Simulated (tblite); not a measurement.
## Nudged elastic band of C₅H₇B

The run: nudged elastic band of C₅H₇B. Method and program: GFN2-xTB climbing-image nudged elastic band, gas phase (tblite 0.8.0).

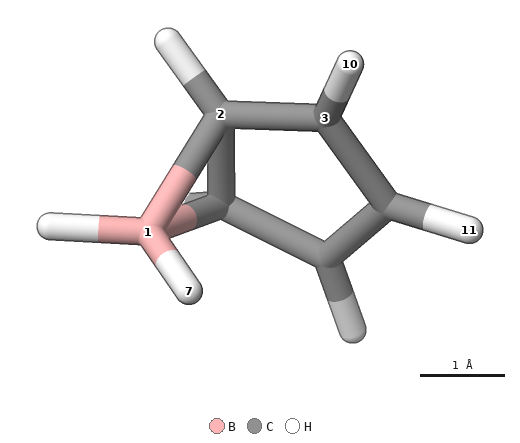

Fig. 1: The structure (stick view, seen at a tilt; atoms are numbered from 1 in the order of the input). Bond lengths as drawn: B–C 1.71 Å, B–H 1.17 Å, C–C 1.39 to 1.46 Å and C–H 1.08 Å.

**Input**
```
{"job": {"xc": "GFN2-xTB", "basis": "xTB", "kind": "neb"}, "charge": 0, "multiplicity": 1}
B      1.444782    -0.205701    -0.330030
C      0.413064     0.523434     0.824949
C     -0.580006     1.245458     0.119840
C     -1.403373     0.355934    -0.554401
C     -0.976592    -0.936297    -0.288447
C      0.156441    -0.891005     0.560420
H      1.256101     0.039360    -1.457448
H      2.527475    -0.470505     0.035837
H      0.953859     0.907979     1.671709
H     -0.646192     2.318577     0.076287
H     -2.211129     0.625432    -1.210566
H     -1.399911    -1.835050    -0.701904
H      0.476763    -1.706269     1.184991
```

The first line tells a small driver script what to run in tblite; the rest is the geometry in Å.

Machine: 1 CPU thread, shared host.

Launch command:
```bash
OMP_NUM_THREADS=1 python <driver script> task.json out
```

**Output**
```
image   E - E0 / eV
  0       0.0000
  1       0.1324
  2       0.1180
  3       0.0000
  4       0.1148
  5       0.1484
  6      -0.0000
```

**Summary**

| quantity | value |
| --- | --- |
| outcome | converged |
| forward barrier | 0.148 eV |
| wall time | 1 s |
| peak memory | 0.19 GiB |

Hardware used: one thread of Arm Neoverse V2. The machine was shared with other jobs.
